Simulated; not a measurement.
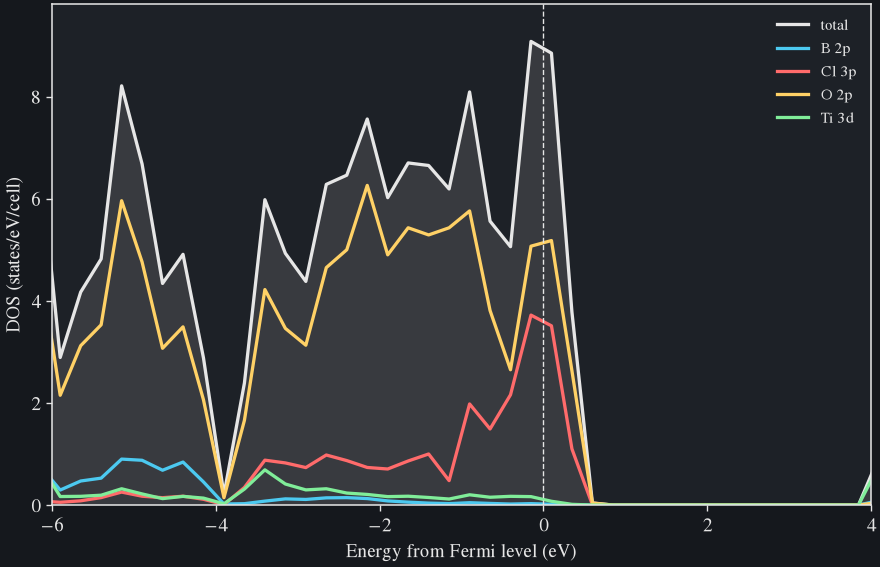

Describe the figure.

Density of states of TiB₂ClO₆, space group R-3, 10 atoms in the cell. Method: DFT with r2SCAN, PAW plane waves, no spin polarisation, 7×7×5 k mesh, 500 eV cutoff, Fermi-Dirac smearing of 0.1 eV. Energies are counted from the Fermi level. The partial curves are projected on Löwdin-orthogonalised atomic shells.

It is a metal. The density of states at the Fermi level is about 9 per eV and cell (mean within 0.25 eV), or 0.9 per atom. By projected weight, the states within 0.3 eV of the Fermi level are O 2p (55 %) and Cl 3p (40 %).

The structure was built from a prototype or by substitution, so it need not be a known phase. The electron count is odd and the run has no spin polarisation, so a magnetic state may lie lower. The atoms aren't at rest in this cell (largest force 1.2 eV/Å), so the relaxed material can differ. The cell is at 30 GPa in this functional.

Run time: the run behind this (10 atoms in its input) took 5.2 min on one thread (processor not recorded). The program was a development build.
